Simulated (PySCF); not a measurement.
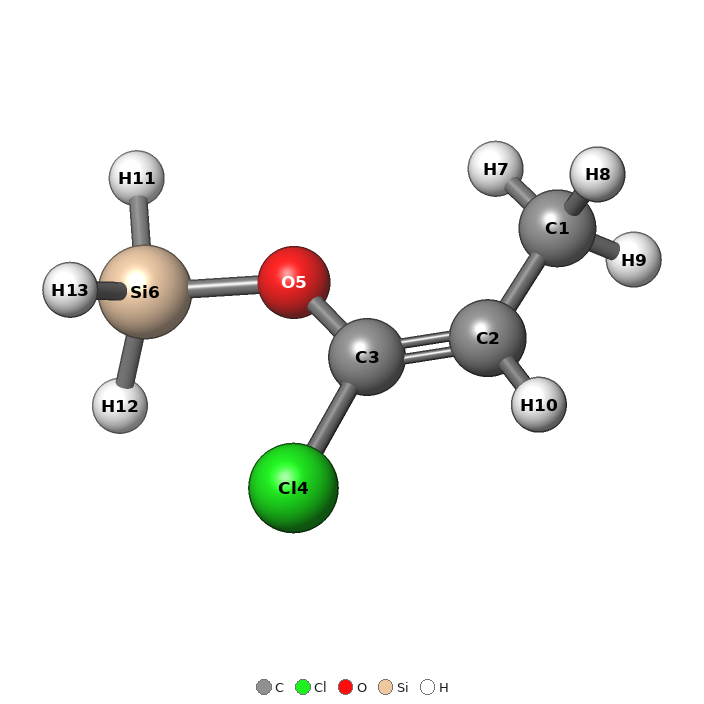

The geometry was computed by an optimisation with GFN2-xTB. No frequency run is at hand to confirm it as a minimum. Properties computed with B3LYP/pcJ-1 indirect spin-spin coupling, non-relativistic, gas phase (PySCF 2.14.0). Isotopes: 13C, 1H, 17O, 29Si.

Give the spin–spin coupling constants of these pairs, with the number of bonds between them: O5/Si6, Si6/H11, Si6/H12, Si6/H13, C3/Si6, C2/Si6.

| pair | bonds apart | J (Hz) |
| --- | --- | --- |
| O5, Si6 | 1 | −23.1 |
| Si6, H11 | 1 | −242.5 |
| Si6, H12 | 1 | −238.0 |
| Si6, H13 | 1 | −237.9 |
| C3, Si6 | 2 | 3.1 |
| C2, Si6 | 3 | −2.7 |

The geometry is semi-empirical. Around Si such bond lengths and angles can be off by a tenth of an ångström or more and by several degrees, and values that hang on the shape move with them.

Timing: the B3LYP/pcJ-1 indirect spin-spin coupling run behind this (13 atoms in its input) needed 40 s (wall time) on one thread of Arm Neoverse V1, with a peak memory of 0.95 GiB. The host was shared with other jobs, which can slow a run.
